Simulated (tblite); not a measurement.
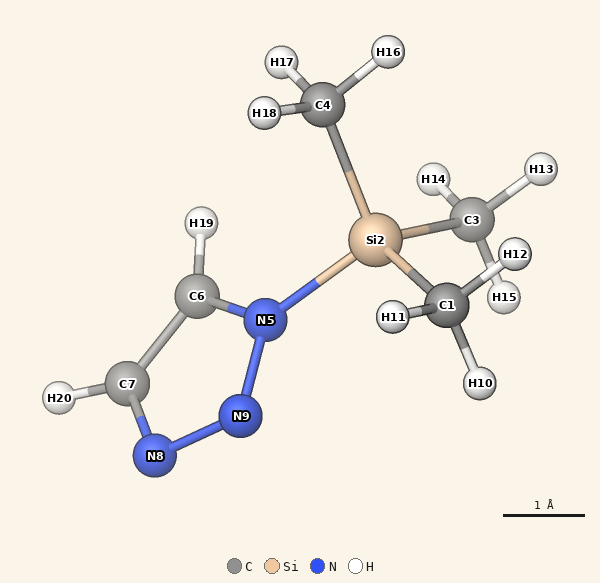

The structure as given in the input (ball-and-stick view, seen at a tilt; atoms are numbered from 1 in the order of the input). Bond lengths as drawn: C–C 1.38 Å, C–H 1.08 to 1.11 Å, C–N 1.36 Å, C–Si 1.86 to 1.88 Å, N–N 1.33 to 1.35 Å and N–Si 1.77 Å.

## Geometry relaxation, with input and output: C₅H₁₁N₃Si

System: C₅H₁₁N₃Si (1-(trimethylsilyl)-1h-1,2,3-triazole).
Method: GFN2-xTB geometry optimisation, gas phase (tblite 0.8.0).

## The input
```
{"job": {"xc": "GFN2-xTB", "basis": "xTB", "kind": "relax"}, "charge": 0, "multiplicity": 1}
C     -1.449100     1.324600    -1.201900
Si    -0.638700     0.031500    -0.142000
C     -0.937800    -1.669800    -0.875100
C     -1.381000     0.094200     1.579900
N      1.105400     0.307900    -0.020000
C      1.991900    -0.453700     0.668100
C      3.203200     0.170900     0.437600
N      3.017500     1.258900    -0.359900
N      1.721700     1.328600    -0.645500
H     -1.055700     1.309900    -2.212400
H     -1.305800     2.326100    -0.787600
H     -2.539100     1.145200    -1.261400
H     -2.026200    -1.856800    -0.949200
H     -0.501700    -2.453300    -0.261500
H     -0.514800    -1.725300    -1.877800
H     -2.463600    -0.077700     1.557100
H     -0.941900    -0.681100     2.233000
H     -1.203600     1.055400     2.053500
H      1.725700    -1.324500     1.250600
H      4.188500    -0.100300     0.811400
```

The first line tells a small driver script what to run in tblite; the rest is the geometry in Å.

Launch command:
```bash
OMP_NUM_THREADS=1 python <driver script> task.json out
```

## What the program printed
```
step      E/eV     max force
  0    -728.76737    2.507
  1    -728.90291    0.602
  2    -728.91998    0.373
  3    -728.93292    0.202
  4    -728.93904    0.230
  5    -728.94826    0.359
  6    -728.95502    0.253
  7    -728.95993    0.151
  8    -728.96218    0.182
  9    -728.96344    0.084
 10    -728.96446    0.068
 11    -728.96551    0.083
 12    -728.96690    0.133
 13    -728.96925    0.147
 14    -728.97276    0.159
 15    -728.97678    0.163
 16    -728.98004    0.118
 17    -728.98213    0.136
 18    -728.98351    0.104
 19    -728.98455    0.079
 20    -728.98525    0.054
 21    -728.98577    0.052
 22    -728.98628    0.051
 23    -728.98677    0.048
 24    -728.98717    0.042
 25    -728.98748    0.039
 26    -728.98772    0.033
 27    -728.98790    0.034
 28    -728.98803    0.026
 29    -728.98814    0.022
 30    -728.98826    0.028
 31    -728.98843    0.028
 32    -728.98859    0.033
 33    -728.98872    0.028
 34    -728.98881    0.018
 35    -728.98888    0.018
 36    -728.98893    0.017
 37    -728.98898    0.018
 38    -728.98902    0.017
 39    -728.98909    0.020
 40    -728.98917    0.022
 41    -728.98927    0.028
 42    -728.98937    0.031
 43    -728.98948    0.030
 44    -728.98962    0.025
 45    -728.98980    0.043
 46    -728.99002    0.051
 47    -728.99018    0.034
 48    -728.99024    0.014
 49    -728.99026    0.011
 50    -728.99028    0.009
 51    -728.99029    0.009
 52    -728.99030    0.008
 53    -728.99030    0.004
 54    -728.99031    0.003
```

## Trajectory as extended XYZ (Å, eV, eV/Å), 5 of the 12 frames kept, from step=0 to step=54
```
20
Properties=species:S:1:pos:R:3:forces:R:3 step=0 energy=-728.76737
C    -1.4491    1.3246   -1.2019   -0.6950   0.6770  -0.3510
Si   -0.6387    0.0315   -0.1420   -0.1080  -0.0680   0.1160
C    -0.9378   -1.6698   -0.8751   -0.4590  -0.4300  -0.2810
C    -1.3810    0.0942    1.5799   -0.1090  -0.4110   0.8860
N     1.1054    0.3079   -0.0200   -0.0470   0.2320  -0.2800
C     1.9919   -0.4537    0.6681    0.5130   0.6300  -0.2890
C     3.2032    0.1709    0.4376    0.3500   0.3190  -0.0900
N     3.0175    1.2589   -0.3599   -2.2330  -0.8750   0.1100
N     1.7217    1.3286   -0.6455    2.0490  -0.9030   1.1270
H    -1.0557    1.3099   -2.2124   -0.0260   0.1360  -0.0240
H    -1.3058    2.3261   -0.7876   -0.0210  -0.1850  -0.2130
H    -2.5391    1.1452   -1.2614    0.6160   0.1020   0.0190
H    -2.0262   -1.8568   -0.9492    0.6820   0.0190   0.0030
H    -0.5017   -2.4533   -0.2615   -0.0480  -0.0820  -0.1470
H    -0.5148   -1.7253   -1.8778   -0.0870  -0.1900   0.1130
H    -2.4636   -0.0777    1.5571    0.3790   0.0760   0.0040
H    -0.9419   -0.6811    2.2330   -0.2610   0.3880  -0.2230
H    -1.2036    1.0554    2.0535   -0.0540  -0.0210   0.0600
H     1.7257   -1.3245    1.2506    0.0230   0.3890  -0.2960
H     4.1885   -0.1003    0.8114   -0.4640   0.1980  -0.2440
20
Properties=species:S:1:pos:R:3:forces:R:3 step=14 energy=-728.97276
C    -1.4382    1.3721   -1.2289   -0.0480   0.0720  -0.0600
Si   -0.6856    0.0186   -0.1393   -0.0420   0.0400   0.0420
C    -0.9370   -1.7113   -0.8946    0.0040  -0.0380  -0.0160
C    -1.3801    0.0900    1.6326   -0.0230  -0.0070   0.1570
N     1.0743    0.2809   -0.0113   -0.0400   0.0530  -0.0280
C     1.9929   -0.4459    0.6669    0.0230  -0.0300   0.0300
C     3.1912    0.1747    0.4361    0.0470   0.0120   0.0020
N     2.9542    1.2357   -0.3604   -0.1240   0.0630  -0.0300
N     1.7094    1.2949   -0.6170   -0.0740   0.0580  -0.1060
H    -1.0279    1.3643   -2.2334    0.0480  -0.0330   0.0060
H    -1.2778    2.3679   -0.8279    0.0590  -0.0340   0.0500
H    -2.5127    1.2248   -1.3126    0.0510  -0.0110   0.0070
H    -1.9975   -1.9357   -0.9837    0.0840  -0.0020  -0.0060
H    -0.4857   -2.4931   -0.2891   -0.0200   0.0090   0.0090
H    -0.4989   -1.7800   -1.8871   -0.0260   0.0130   0.0090
H    -2.4548   -0.0692    1.6338    0.0300  -0.0040  -0.0280
H    -0.9435   -0.6599    2.2861    0.0210  -0.0900  -0.0530
H    -1.1968    1.0482    2.1093    0.0100   0.0880  -0.0800
H     1.7344   -1.3070    1.2384   -0.0630  -0.1140   0.0600
H     4.1747   -0.0594    0.7791    0.0840  -0.0450   0.0360
20
Properties=species:S:1:pos:R:3:forces:R:3 step=29 energy=-728.98814
C    -1.3992    1.3865   -1.2326    0.0020  -0.0070   0.0080
Si   -0.7305    0.0011   -0.1290    0.0150  -0.0030   0.0010
C    -0.9316   -1.7309   -0.8949   -0.0050   0.0010   0.0040
C    -1.3808    0.0855    1.6588    0.0010  -0.0030  -0.0030
N     1.0264    0.2635   -0.0061    0.0000   0.0100  -0.0150
C     1.9624   -0.4485    0.6660    0.0020   0.0080  -0.0100
C     3.1483    0.1930    0.4177    0.0080   0.0010   0.0010
N     2.8820    1.2479   -0.3810   -0.0070   0.0020  -0.0080
N     1.6341    1.2831   -0.6265   -0.0040   0.0180  -0.0040
H    -0.9432    1.3606   -2.2173    0.0000  -0.0020   0.0140
H    -1.1916    2.3632   -0.8070    0.0050  -0.0100  -0.0020
H    -2.4741    1.2939   -1.3554    0.0110   0.0140  -0.0110
H    -1.9791   -1.9916   -1.0062    0.0050  -0.0070  -0.0030
H    -0.4649   -2.4990   -0.2840   -0.0140  -0.0020  -0.0010
H    -0.4736   -1.7748   -1.8796   -0.0140  -0.0050   0.0060
H    -2.4549   -0.0660    1.6936    0.0070  -0.0010   0.0120
H    -0.9204   -0.6691    2.2911   -0.0210  -0.0060  -0.0010
H    -1.1688    1.0544    2.1030   -0.0160  -0.0050  -0.0010
H     1.7127   -1.3166    1.2382    0.0110   0.0100   0.0010
H     4.1419   -0.0258    0.7483    0.0130  -0.0120   0.0120
20
Properties=species:S:1:pos:R:3:forces:R:3 step=39 energy=-728.98909
C    -1.3891    1.3851   -1.2292   -0.0010   0.0010  -0.0020
Si   -0.7301   -0.0046   -0.1257   -0.0050   0.0070   0.0030
C    -0.9370   -1.7369   -0.8918   -0.0040   0.0090   0.0040
C    -1.3853    0.0798    1.6614   -0.0050  -0.0040   0.0010
N     1.0261    0.2702   -0.0120   -0.0030   0.0000   0.0000
C     1.9628   -0.4401    0.6599    0.0080  -0.0090   0.0020
C     3.1487    0.2009    0.4126    0.0070  -0.0020  -0.0030
N     2.8817    1.2558   -0.3861   -0.0100   0.0030  -0.0060
N     1.6339    1.2910   -0.6319   -0.0090   0.0070  -0.0040
H    -0.9257    1.3557   -2.2104   -0.0010   0.0080   0.0070
H    -1.1739    2.3589   -0.8005    0.0010  -0.0090  -0.0090
H    -2.4637    1.3050   -1.3618    0.0130   0.0020   0.0030
H    -1.9856   -1.9937   -1.0045    0.0110   0.0030   0.0040
H    -0.4747   -2.5082   -0.2811   -0.0100   0.0080  -0.0080
H    -0.4800   -1.7812   -1.8770   -0.0070  -0.0090   0.0130
H    -2.4598   -0.0699    1.6940    0.0030  -0.0020  -0.0090
H    -0.9319   -0.6764    2.2971   -0.0020   0.0050  -0.0100
H    -1.1761    1.0491    2.1065   -0.0010  -0.0120  -0.0030
H     1.7137   -1.3073    1.2325    0.0050  -0.0140   0.0140
H     4.1409   -0.0225    0.7449    0.0110   0.0090   0.0010
20
Properties=species:S:1:pos:R:3:forces:R:3 step=54 energy=-728.99031
C    -1.3668    1.3900   -1.2289   -0.0010  -0.0010   0.0000
Si   -0.7274   -0.0069   -0.1230    0.0030   0.0000   0.0000
C    -0.9535   -1.7396   -0.8803   -0.0010   0.0000  -0.0010
C    -1.3997    0.0655    1.6574    0.0000   0.0010   0.0000
N     1.0293    0.2641   -0.0068    0.0000   0.0000   0.0000
C     1.9788   -0.4357    0.6587    0.0000   0.0010   0.0010
C     3.1561    0.2180    0.4007    0.0000   0.0000   0.0000
N     2.8715    1.2687   -0.3977   -0.0010   0.0000   0.0010
N     1.6217    1.2904   -0.6332   -0.0010  -0.0010  -0.0010
H    -0.8963    1.3588   -2.2064    0.0010   0.0010   0.0010
H    -1.1445    2.3607   -0.7972    0.0010   0.0000  -0.0020
H    -2.4408    1.3212   -1.3691   -0.0020  -0.0010   0.0010
H    -2.0057   -1.9817   -0.9895   -0.0010   0.0000  -0.0010
H    -0.5034   -2.5129   -0.2636   -0.0010   0.0000   0.0000
H    -0.4987   -1.8007   -1.8650    0.0010   0.0000   0.0000
H    -2.4745   -0.0837    1.6735   -0.0010   0.0000   0.0000
H    -0.9551   -0.6986    2.2893   -0.0010   0.0000   0.0000
H    -1.1952    1.0289    2.1159    0.0010   0.0010   0.0010
H     1.7451   -1.3044    1.2365    0.0000   0.0010  -0.0010
H     4.1540    0.0086    0.7257    0.0010  -0.0010   0.0000
```

## Summary

```json
{"quantity": "outcome", "value": "converged"}
{"quantity": "total energy", "value": "−728.9903 eV"}
{"quantity": "hardware", "value": "1 CPU thread, shared host"}
{"quantity": "wall time", "value": "0.78 s"}
{"quantity": "peak memory", "value": "0.18 GiB"}
```

Hardware used: one thread of Arm Neoverse N1. The machine was shared with other jobs.
